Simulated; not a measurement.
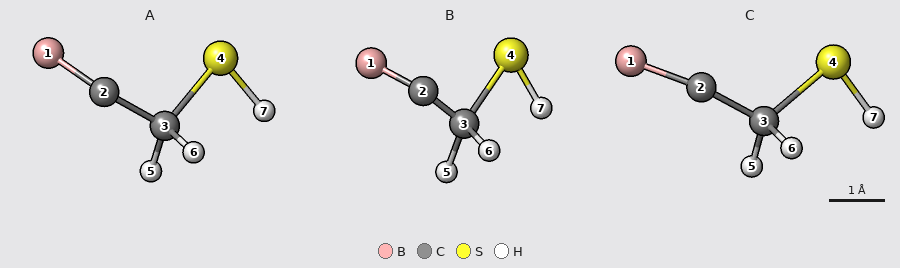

3 geometries from one relaxation of C$_{2}$H$_{3}$BS, in shuffled order. A ball-and-stick model, seen at a tilt.



The calculation used an electronic-structure code, RKS PBE-D4/def2-SVP. (force threshold 0.03 eV/Å; at most 250 steps)

Q: Put them in the order of the run, from the start to the converged end.

A: B, A, C. They are steps 0, 3, 10, at +11.030 eV, +0.256 eV relative to the last. After 9 accepted moves (10 points after the start) the energy has fallen by 11.030 eV. Largest force component: 29 eV/Å at the start, 0.024 eV/Å at the end. The line search rejected the trial step at point 8 of the run, counted from 0. B1 moves most after the best rigid fit: 0.79 Å. Largest moves by element: B 0.79 Å, H 0.70 Å, S 0.44 Å, C 0.43 Å. Some distances before and after: B1–S4 2.693 → 3.890 Å, C2–S4 2.113 → 2.831 Å, B1–C3 2.049 → 2.710 Å, C2–C3 1.068 → 1.434 Å. Among the angles between lasting bonds that change: C3–S4–H7 72.7° → 95.4°, C2–C3–S4 96.9° → 118.1°, S4–C3–H6 117.9° → 106.1°. Cost: 15 s on 2 threads of Arm Neoverse V2, on a shared host.
